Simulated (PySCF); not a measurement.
## Electronic structure of C$_{4}$H$_{4}$O$_{2}$ in real space

Input file:

```
{"job": {"xc": "B97-2", "basis": "pcSseg-1", "solvent": "chloroform", "kind": "nmr", "pop": true}, "charge": 0, "multiplicity": 1}
C      2.903961     0.166489     0.483384
C      1.732939    -0.091327     0.455894
C      0.342736    -0.482893     0.439318
O     -0.047609    -1.606914     0.615654
O     -0.445581     0.571974     0.201976
C     -1.838612     0.304060     0.162408
H      3.925995     0.409464     0.504332
H     -2.064709    -0.419503    -0.623939
H     -2.324597     1.254446    -0.042016
H     -2.175641    -0.101139     1.119092
```

Launched as:

```sh
OMP_NUM_THREADS=1 python ens_run.py task.json out
```

Geometry: GFN2-xTB.

Method: B97-2/pcSseg-1, SCF density, in a chloroform solvent model, non-relativistic (PySCF 2.14.0).

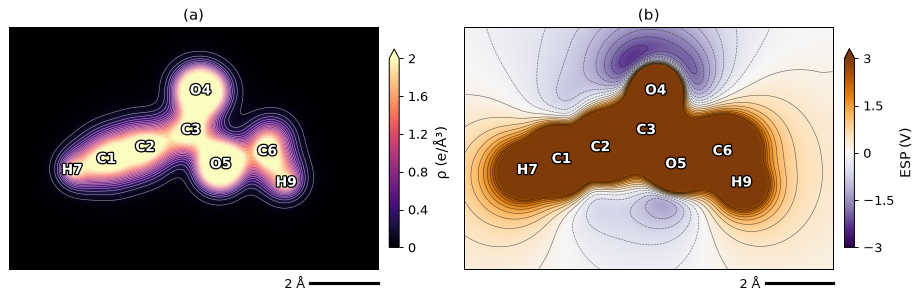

Figure 1. (a) electron density; (b) molecular electrostatic potential on the plane of atoms C2, C3 and O5.

What does the map show?

- The section cuts through C, O and H sites.
- C–C (1.20 Å): ρ at the midpoint is about 2.8 e/Å³.
- C–O (1.20 Å): the density is about 3.3 e/Å³ at the midpoint.
- C–H (1.05 Å): ρ at the midpoint is about 2.2 e/Å³.
- C–O (1.34 Å): ρ at the midpoint is about 2.5 e/Å³.
- In this plane, outside the dense part of the molecule, the potential is most negative (−2.3 V) near O4.

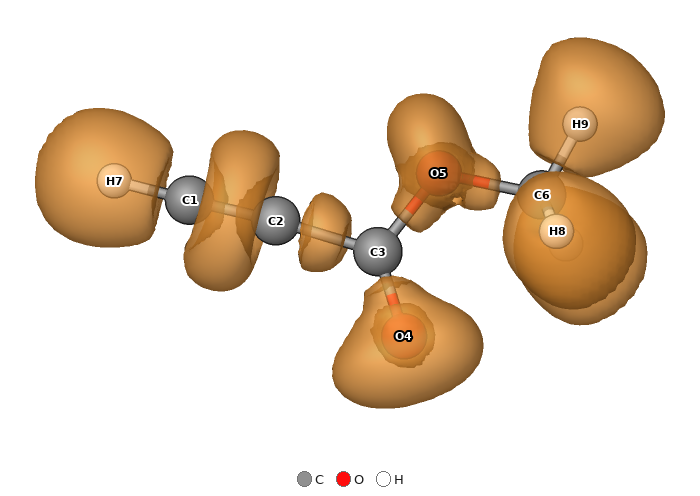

Figure 2. Isosurface of the ELF at 0.75 (orange), seen at a tilt. Core shells and regions of very low density are left out.

Identify the bonds, lone pairs and shells in this picture.

At this value the surface marks out two regions between bonded C–C atoms (shared pairs), four regions around hydrogen nuclei and two regions on O in which the atom's valence shell and bonds are merged.


C–C (1.20 Å): the ELF peaks at about 0.85 between the atoms: a short, multiple covalent bond. C–O (1.20 Å): the ELF peaks at about 0.85 between the atoms: a multiple bond.

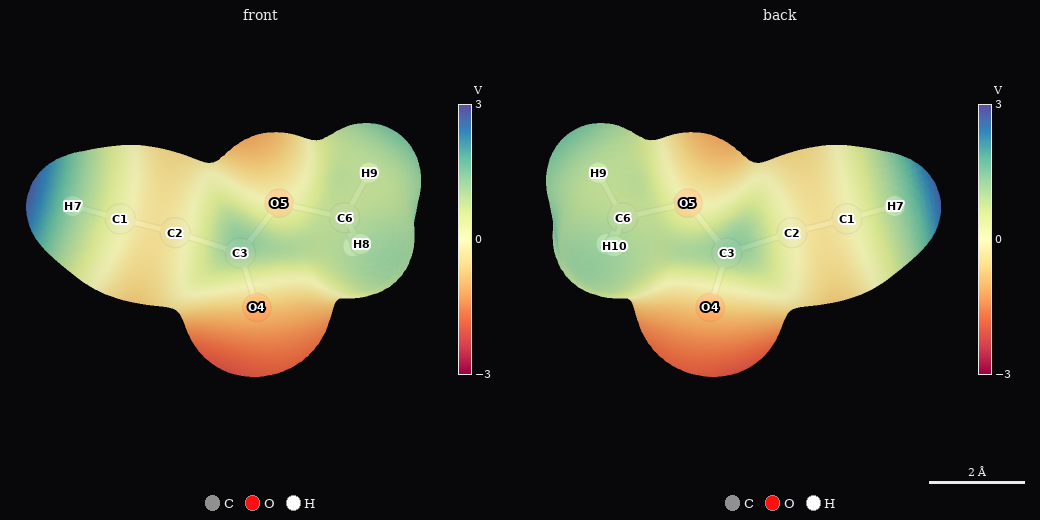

Figure 3. The electrostatic potential painted on the density surface at 0.004 e/bohr³, seen from the front and from behind; the colour scale runs from red (negative) to blue (positive).

Describe the electrostatic potential map.

The most negative region (about −2.1 V) lies over O4, the most positive (about +2.7 V) over H7. O4 is a likely acceptor of a hydrogen bond.

How polar is the molecule by this calculation?

Its dipole moment is 2.20 D.

Run time: the B97-2/pcSseg-1 NMR shielding run behind this (10 atoms in its input) took 9.4 s of wall time on one thread of Arm Neoverse V2, with a peak memory of 0.59 GiB. The host was shared with other jobs.
